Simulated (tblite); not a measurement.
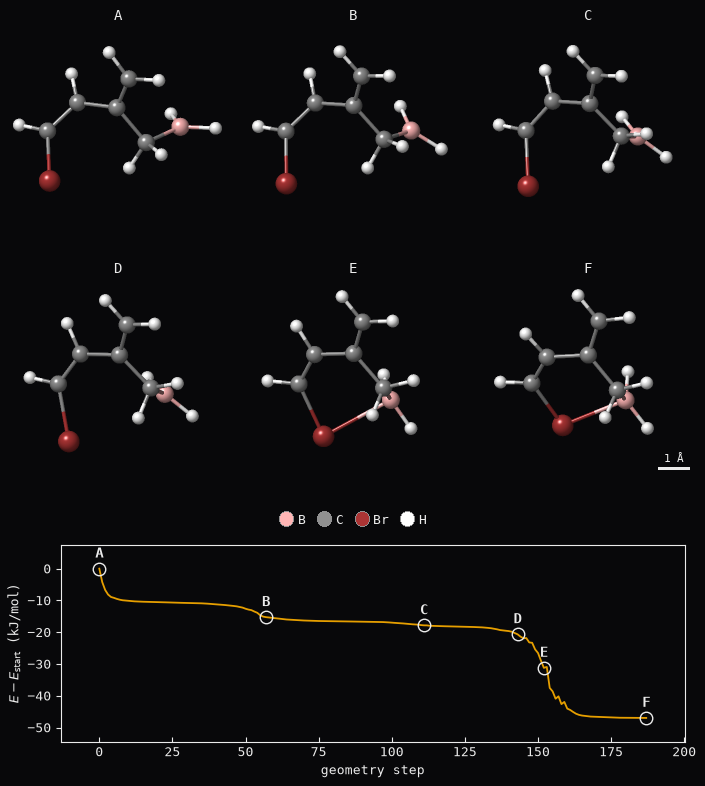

Frames of a relaxation of C5H8BBr, marked on the history of the run. The picture is a ball-and-stick view, seen at a tilt.

Level of theory: GFN2-xTB geometry optimisation, gas phase (tblite). 

What happens along the run?

Answer. Over 187 geometry steps the energy falls by 47.0 kJ/mol. The Br atom moves most after the best rigid fit: 2.81 Å. Largest moves by element: Br 2.81 Å, H 2.07 Å, B 1.05 Å, C 0.68 Å. Near-neighbour distances that change, for instance: B–Br 4.893 → 2.264 Å, Br–C 3.441 → 2.993 Å, B–C 1.579 → 1.613 Å, C–C 1.525 → 1.494 Å. New bonds form: B–Br (4.89 → 2.26 Å). Bond angles that change, for instance: C–C–C 123.7° → 129.5°, Br–C–H 116.5° → 111.5°, C–B–H 120.1° → 115.8°. Groups turn about C–C by about 70°, C–C by about 45°. From step 0 to 57: an H atom moves most (0.97 Å), energy −15.3 kJ/mol. From step 57 to 111: an H atom moves most (0.57 Å), energy −2.58 kJ/mol. From step 111 to 143: the Br atom moves most (0.75 Å), energy −2.81 kJ/mol. From step 143 to 152: the Br atom moves most (0.96 Å), energy −10.6 kJ/mol. From step 152 to 187: the Br atom moves most (0.45 Å), energy −15.8 kJ/mol.

```
step  E − E(0), kJ/mol
   0              0.00
   1             -4.23
   2             -6.71
   3             -8.15
   4             -8.92
   5             -9.19
   6             -9.52
   7             -9.78
   8             -9.95
   9            -10.05
  10            -10.12
  19            -10.51
  29            -10.78
  38            -11.09
  47            -11.87
  57            -15.27
  66            -16.11
  75            -16.47
  85            -16.62
  94            -16.76
 103            -17.18
 112            -17.85
 122            -18.22
 131            -18.49
 140            -19.65
 150            -26.54
 159            -41.94
 168            -46.55
 178            -46.92
 187            -46.98
```

Time and hardware: the GFN2-xTB geometry optimisation behind this (15 atoms in its input) took 2.1 s (wall time) on one thread of Arm Neoverse N1, with a peak memory of 0.18 GiB. The host was shared with other jobs.
